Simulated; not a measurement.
Single-point calculation of InBNH$_{5}$SO

InBNH$_{5}$SO, set up with RKS r2SCAN0-d3bj/x2c-TZVPPall.

The geometry comes from this level: PBE0-D4/def2-TZVP.

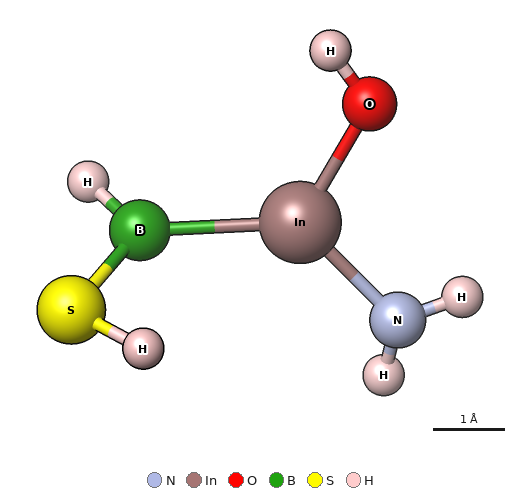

**Figure 1.** The structure (ball-and-stick view, seen at a tilt). Sticks mark near contacts.

### Input file
```yaml
crystal:
  periodic: [true, true, true]
  atoms:
    - {symbol: N, position_ang: [0.735196, 1.331794, 1.555886]}
    - {symbol: In, position_ang: [0.540352, 0.173182, -0.030429]}
    - {symbol: O, position_ang: [1.880868, 0.820733, -1.372703]}
    - {symbol: B, position_ang: [-0.919001, -1.494145, -0.499403]}
    - {symbol: S, position_ang: [-2.725706, -1.291529, -0.503969]}
    - {symbol: H, position_ang: [1.573277, 1.835280, 1.625128]}
    - {symbol: H, position_ang: [0.469049, 0.982004, 2.473066]}
    - {symbol: H, position_ang: [1.866068, 0.377168, -2.229106]}
    - {symbol: H, position_ang: [-0.606786, -2.631672, -0.796322]}
    - {symbol: H, position_ang: [-2.774901, 0.023407, -0.240627]}
basis:
  gaussian: {orbitals: x2c-TZVPPall}
hamiltonian: {xc: {name: r2SCAN0}, dispersion: d3bj}
```

Hardware: 4 threads of AMD EPYC, 15 GiB of memory available, shared host.

Command:
```bash
dft run in.yaml --threads 4 --pin off --events-out ev --progress --plain --max-ram 10444MiB
```

### The program's output
```
Error: YAML parse error: error: line 2 column 3: crystal: missing field `lattice` (a structure is typed as `lattice` and `atoms`, a molecule's as `atoms` in Å alone, or read from a run's directory, `checkpoint`)
 --> <input>:2:3
  |
1 | crystal:
2 |   periodic: [true, true, true]
  |   ^ crystal: missing field `lattice` (a structure is typed as `lattice` and `atoms`, a molecule's as `atoms` in Å alone, or read from a run's directory, `checkpoint`)
3 |   atoms:
4 |     - {symbol: N, position_ang: [0.735196, 1.331794, 1.555886]}
  |
```

### Outcome

```json
{"quantity": "outcome", "value": "refused by the program"}
```

A setting was made wrong on purpose: periodic. The program refused the input: “YAML parse error: error: line 2 column 3: crystal: missing field `lattice` (a structure is typed as `lattice` and `atoms`, a molecule's as `atoms` in Å alone, or read from a run's directory, `checkpoint`) --> <input>:2:3 | 1 | crystal: 2 | periodic: [true, true, true] | ^ crystal: missing field `lattice` (a structure …”

Run time: the run behind this (10 atoms in its input) lasted 0.05 s of wall time on 4 threads of AMD EPYC 7R13. The machine was shared, so the time is rough. The program was a development build.
